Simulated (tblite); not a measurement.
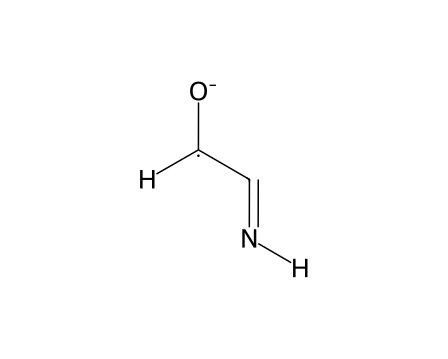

The picture comes from a calculation with tblite.

2D structure. State: charge −1, doublet.

**Write the SMILES.**

[H]/N=C/[CH][O-]

**Give the formula, hydrogens included.**

C2H3NO, charge -1.

**An optimisation with GFN2-xTB gave a structure of which point group?**

Cs. Other conformers may differ.
